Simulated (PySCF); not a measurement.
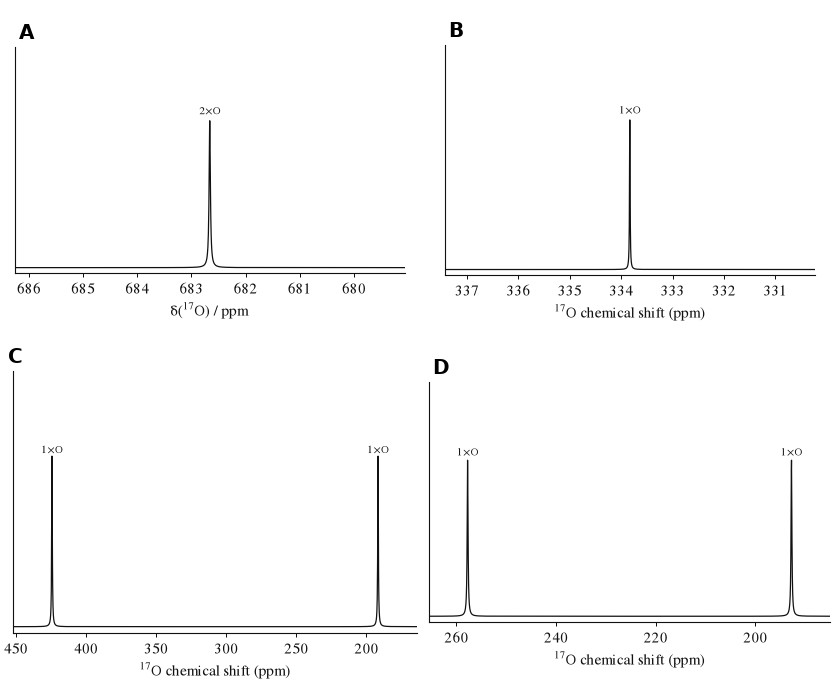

GIAO shifts, PBE0/pcSseg-1 in PySCF, at a GFN2-xTB geometry (no frequency check), against H₂O for ¹⁷O computed at the same level (¹⁷O: a single water molecule, while the usual scale starts at liquid water and gives values some tens of ppm lower). Gas phase, fully decoupled, line heights follow the number of nuclei, widths are arbitrary (no quadrupolar broadening); values of one conformer, averaged over methyl-type rotors and exact or near symmetry.

Pair each panel with its molecule.
1. SO₂ (sulfur dioxide), SMILES O=S=O
2. C₄H₂F₂O₂, SMILES O=C1OCC(F)=C1F
3. C₄H₄ClNO, SMILES Cc1ncc(Cl)o1
4. C₅H₄FNO₂S, SMILES N#CC1=CCS(=O)(=O)[C@@H]1F

A: 1 (682.7 (2 O) ppm)
B: 3 (333.8 (1 O) ppm)
C: 2 (424.2 (1 O), 191.8 (1 O) ppm)
D: 4 (257.8 (1 O), 192.8 (1 O) ppm)

Limits of at least one run: the tight-binding geometry is rougher than a DFT one and adds to the error.

Time and hardware: 4 timed runs behind this (PBE0/pcSseg-1 NMR shielding; inputs of 3 to 14 atoms) took 2.8 to 35 s of wall time each, on one thread of Arm Neoverse V1 or Arm Neoverse V2. The hosts were shared with other jobs, which can slow a run.
